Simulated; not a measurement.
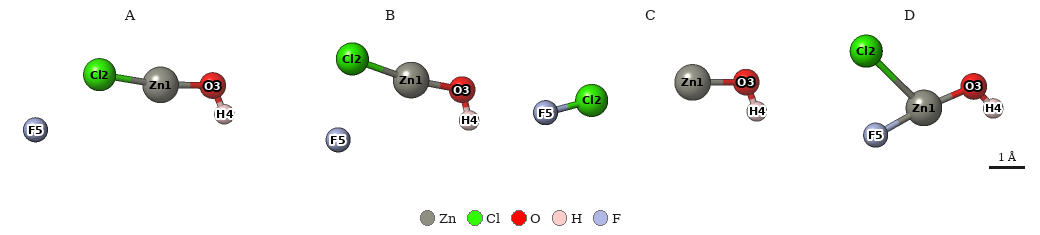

4 geometries from one relaxation of ZnHOClF (multiplicity 2), in shuffled order. Style: ball-and-stick. Shown at a tilt.

The run was meant to prepare an end point of a later path (reaction) calculation, from a guessed geometry; whether the relaxed structure still is that end point isn't judged here.

The calculation used UKS BHLYP-D4/def2-mTZVP. (collinear spin; force threshold 0.03 eV/Å; at most 50 steps)

### Put them in the order of the run, from the start to the converged end.

C, A, B, D. They are steps 0, 8, 16, 28, at +308.9 kJ/mol, +72.9 kJ/mol, +58.4 kJ/mol relative to the last. F5 moves most after the best rigid fit: 2.51 Å. By element the largest moves are F 2.51 Å, Cl 1.51 Å, Zn 1.20 Å, O 1.10 Å, H 0.81 Å. Some distances before and after: Zn1–F5 5.016 → 1.779 Å, Cl2–F5 1.585 → 2.521 Å, Zn1–Cl2 3.434 → 2.652 Å, Zn1–O3 1.817 → 1.771 Å. New bonds form, among them: Zn1–Cl2 (3.43 → 2.65 Å), Zn1–F5 (5.02 → 1.78 Å). Bonds break, among them: Cl2–F5 (1.58 → 2.52 Å). The energy falls by 308.9 kJ/mol in 28 geometry steps. The largest force component goes from 2.7 to 0.014 eV/Å.

Limits of the set-up: the start holds two separate molecules, 3.4 Å apart at their closest, whose relative position is a soft coordinate.

The BHLYP-D4/def2-mTZVP relaxation behind this (5 atoms in its input) took 34 s (wall time) on 4 threads of AMD EPYC 9R45 (Zen 5), with a peak memory of 0.37 GiB. Command: `dft run input.yaml --threads 4 --pin off --max-ram 5120MiB --backend cpu --events-out ev --progress --plain --runs-dir out`. The host was shared, so the time is rough. The program was a development build.
